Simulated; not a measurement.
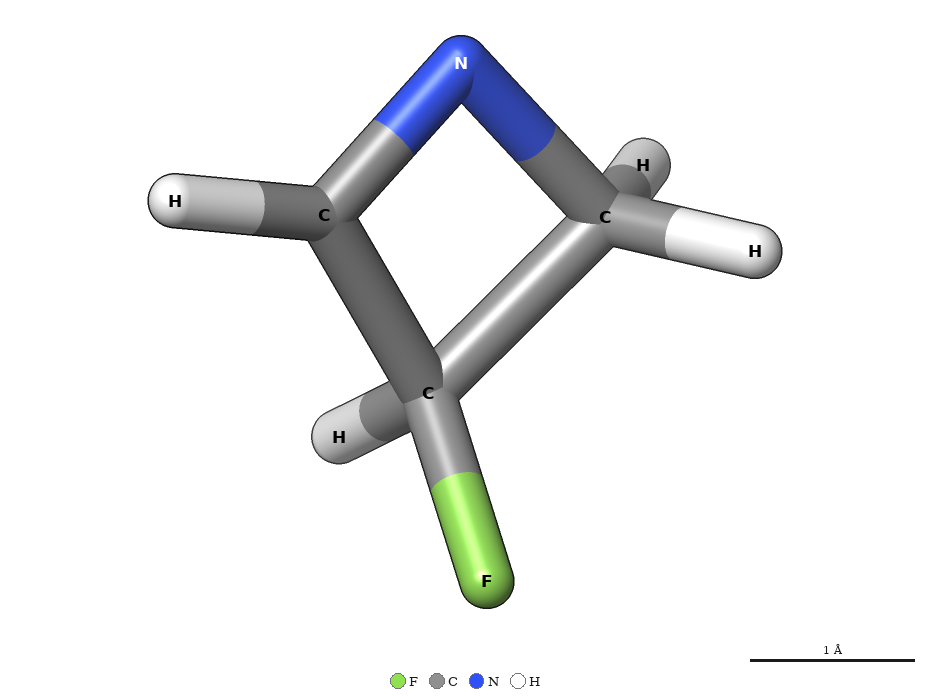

Starting geometry of the run.

Input file:

```yaml
crystal:
  periodic: [false, false, false]
  atoms:
    - {symbol: F, position_ang: [-1.528387, -0.184962, 1.115567]}
    - {symbol: C, position_ang: [-0.416927, 0.339754, 0.509268]}
    - {symbol: C, position_ang: [0.887512, -0.379999, 0.671887]}
    - {symbol: N, position_ang: [1.146097, -0.572273, -0.566564]}
    - {symbol: C, position_ang: [-0.176602, -0.020345, -0.969994]}
    - {symbol: H, position_ang: [-0.378383, 1.410212, 0.733167]}
    - {symbol: H, position_ang: [1.519071, -0.636007, 1.520464]}
    - {symbol: H, position_ang: [-0.118110, 0.796182, -1.692968]}
    - {symbol: H, position_ang: [-0.845771, -0.798761, -1.337927]}
basis:
  gaussian: {orbitals: def2-SVP}
hamiltonian: {xc: {name: PBE}, dispersion: d3bj}
md: {timestep: 2 fs, n_steps: 30, ensemble: nvt_nose_hoover, temperature: 300, initial_velocities: maxwell_boltzmann, seed: 792}
```

It was started with:

```sh
dft run in.yaml --threads 2 --pin off --events-out ev --progress --plain --max-ram 4352MiB
```

Output (its end):

```
mean field -7366.85898236 eV, -270.7270741655 hartree, gradient 2.5e-5 eV, S^2 0.000000; 1 other end points of the search recorded, 0 dependent functions left out
the calculation of the forces begins
reference -7366.85900831 eV, -270.7270751192 hartree; 19, 19 occupied and 71, 71 virtual orbitals, 1026 factors
md step    30: t =    60.00 fs  T =   106.8 K  F+E_penalty+E_count = -7367.01485983 eV  E_kin = 0.096630 eV  conserved = -7366.94390404 eV  (52 SCF iters, 3 dispersion substeps)
Total energy: -7367.01488578 eV, -270.7328035103 hartree
Atom 0 at    -1.579764    -0.182284     1.106658 Å, force     0.644294     0.325610    -0.264395 eV/Å
Atom 1 at    -0.434015     0.371558     0.525902 Å, force     0.982104    -0.921757     0.738063 eV/Å
Atom 2 at     0.967420    -0.412319     0.664755 Å, force    -3.361863     1.835626    -1.240564 eV/Å
Atom 3 at     1.166261    -0.569200    -0.597028 Å, force     0.219786    -0.164204    -0.267419 eV/Å
Atom 4 at    -0.174448    -0.017565    -0.935488 Å, force     0.354243     0.526641    -1.070540 eV/Å
Atom 5 at    -0.400856     1.455712     0.780636 Å, force     0.090903    -0.079163    -0.043608 eV/Å
Atom 6 at     1.526003    -0.678723     1.506981 Å, force     1.569496    -0.705971     1.716295 eV/Å
Atom 7 at    -0.178652     0.698771    -1.815431 Å, force    -0.022990    -0.126779     0.788746 eV/Å
Atom 8 at    -0.855748    -0.824293    -1.182593 Å, force    -0.475972    -0.690004    -0.356578 eV/Å
Dipole moment:    -0.040883     0.235993     0.089202 e Å
```

Self-consistency was reached.

Run time: the run behind this (9 atoms in its input) took 35 s of wall time on 2 threads of Arm Neoverse V2. The host was shared, and the program was a development build.
